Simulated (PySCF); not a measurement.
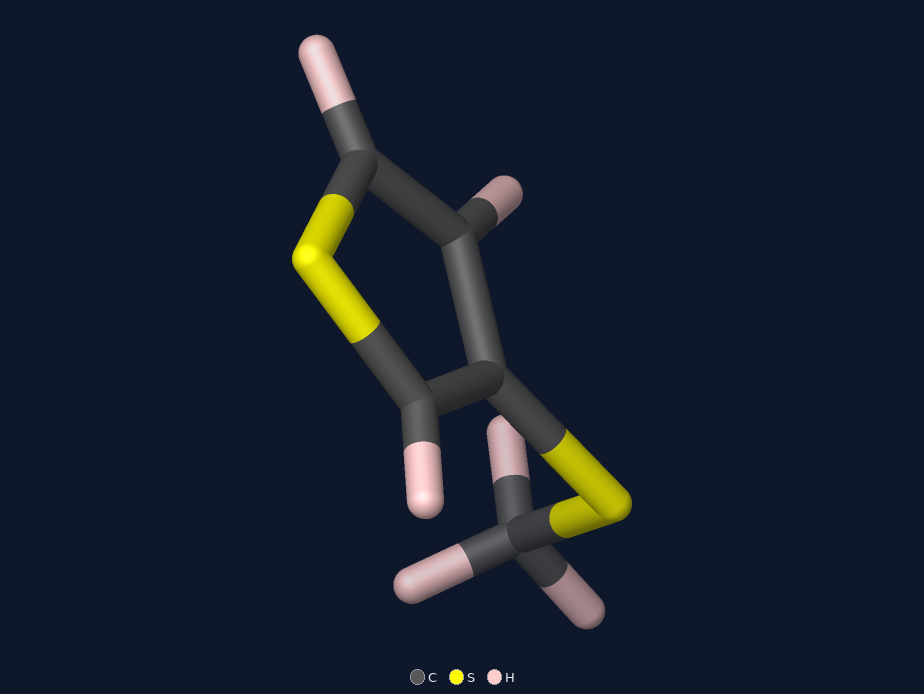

Geometry: an image of a reaction path computed with GFN2-xTB, not a minimum. Level of theory: PBE0/pcSseg-1, gas phase (PySCF 2.14.0).

Computed properties:

The species is C₅H₆S₂ (`CSc1ccsc1`).
- dipole moment: 1.66 D
- HOMO energy (Kohn–Sham orbital): −6.38 eV
- LUMO energy (Kohn–Sham orbital): −0.59 eV
- HOMO–LUMO gap: 5.79 eV

Time and hardware: the PBE0/pcSseg-1 NMR shielding run behind this (13 atoms in its input) took 34 s of wall time on one thread of Arm Neoverse N1, with a peak memory of 0.79 GiB. The host was shared with other jobs, which can slow a run.
